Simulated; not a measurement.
```sh
dft run in.yaml --threads 2 --pin off --events-out ev --progress --plain --max-ram 4352MiB
```

```yaml
crystal:
  periodic: [false, false, false]
  atoms:
    - {symbol: Si, position_ang: [-1.713077, 0.103375, 1.104955]}
    - {symbol: C, position_ang: [-0.325003, 0.184334, -0.039615]}
    - {symbol: S, position_ang: [0.827422, 0.579956, -1.025755]}
    - {symbol: H, position_ang: [-0.466315, -0.993658, 0.202546]}
basis:
  gaussian: {orbitals: def2-TZVPP}
total_charge: 1
hamiltonian: {xc: pbe0, dispersion: d4}
output: {orbitals: {seedname: orbitals}}
```

What structure does this define?

Formula CHSSi⁺. All atoms lie on one plane. Coordination: 1 C T-shaped.

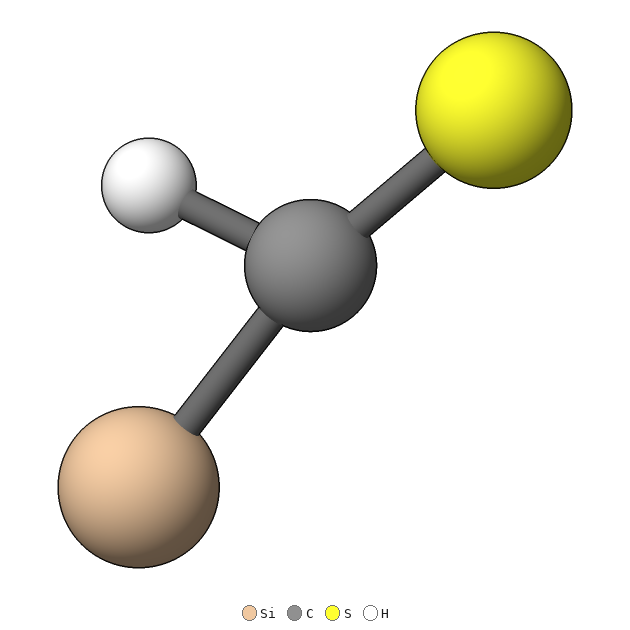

The PBE0-D4/def2-TZVPP run behind this (4 atoms in its input) took 1.6 s of wall time on 2 threads of Arm Neoverse V1. The host was shared, and the program was a development build.
